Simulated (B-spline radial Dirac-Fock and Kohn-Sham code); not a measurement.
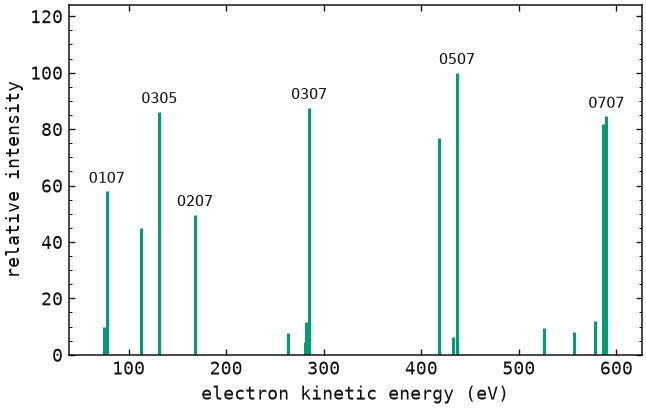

Auger groups that fill an N7 (4f7/2) hole, as sticks. Kinetic energies count from the vacuum level; very weak lines are left out. It refers to lawrencium in charge state +3 (Lr³⁺). Computed with a B-spline radial atomic code: independent-particle Coulomb rates on relativistic LDA orbitals, configuration-average energies from Dirac–Fock.

### How wide is the N7 level from this decay?

The non-radiative width is 1.12 eV.

### Which of the lines shown has the highest kinetic energy, and why?

N7-O7O7 at 589.6 eV: its two-hole final state is the least tightly bound of those shown, so the most energy is left to the electron.

### Which group is strongest?

N7-O5O7 at 436.5 eV, 13 % of the non-radiative width.
